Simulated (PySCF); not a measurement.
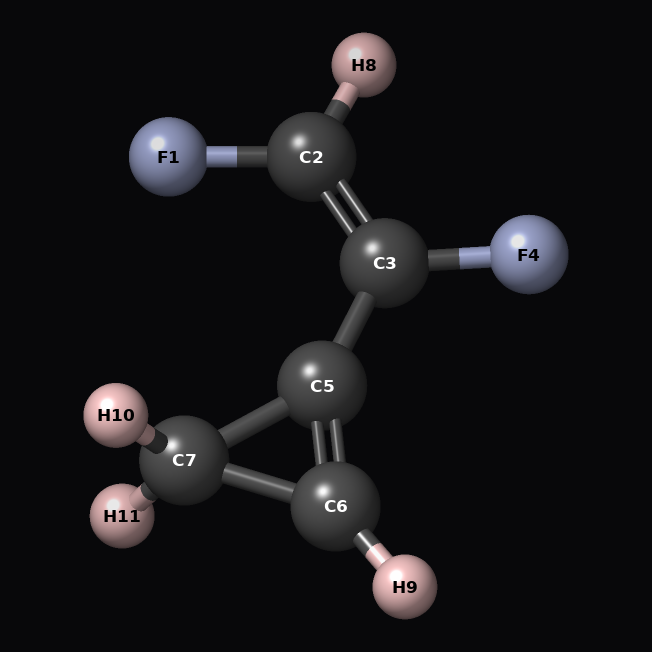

Computed geometry: PBE0-D3(BJ)/def2-SVP optimisation. No frequency run is at hand to confirm it as a minimum. Properties computed with delta-SCF UKS SCAN, def2-TZVP on the ionised atom, pcseg-1 elsewhere, spin-free X2C (PySCF 2.14.0).

Give the core-electron binding energies (to vacuum) of F1 1s, C2 1s, C3 1s, F4 1s, C5 1s, C6 1s, C7 1s.

```json
{"atom": "F1", "level": "1s", "binding energy (eV)": "694.2"}
{"atom": "C2", "level": "1s", "binding energy (eV)": "293.1"}
{"atom": "C3", "level": "1s", "binding energy (eV)": "293.7"}
{"atom": "F4", "level": "1s", "binding energy (eV)": "694.0"}
{"atom": "C5", "level": "1s", "binding energy (eV)": "291.6"}
{"atom": "C6", "level": "1s", "binding energy (eV)": "291.0"}
{"atom": "C7", "level": "1s", "binding energy (eV)": "291.6"}
```

Time and hardware: the PySCF run behind this (11 atoms in its input) needed 88 s of wall time on one thread of Arm Neoverse N1, with a peak memory of 0.57 GiB. The host was shared with other jobs.
